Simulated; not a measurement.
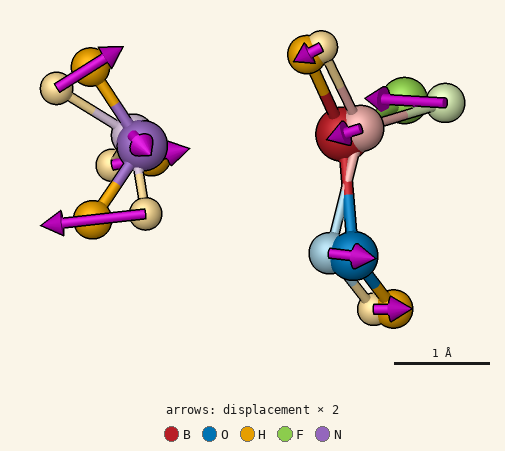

This is a relaxation of BNH₅OF. The starting structure is drawn faded, the final one solid; purple arrows show the displacements, magnified 2 times. The two geometries are superimposed by the best rigid fit.

The picture is a ball-and-stick view, seen at a tilt.

The run was meant to prepare an end point of a later path (reaction) calculation, from a guessed geometry; whether the relaxed structure still is that end point isn't judged here.

These are results of an electronic-structure code, RHF/6-31G*, not measurements. (no spin polarisation; force threshold 0.03 eV/Å; at most 50 steps)

What happened in the run?

Over 12 accepted moves (14 points after the start) the energy falls by 12.7 kJ/mol. Largest force component: 1 eV/Å at the start, 0.02 eV/Å at the end. The line search rejected the trial steps at points 2, 7 of the run, counted from 0. An H atom moves most after the best rigid fit: 0.57 Å. By element the largest moves are H 0.57 Å, F 0.50 Å, O 0.27 Å, N 0.23 Å, B 0.21 Å. Among the contacts that change: B–N 2.749 → 2.384 Å, H–N 1.026 → 1.003 Å, B–O 1.377 → 1.356 Å, B–F 1.322 → 1.338 Å. The run took 22 s on 1 thread of Arm Neoverse V1 (shared host), peak memory 0.14 GiB.

Limits of the set-up: the start holds two separate molecules, 2.2 Å apart at their closest, whose relative position is a soft coordinate and is computed without a dispersion correction; Hartree-Fock leaves out electron correlation.
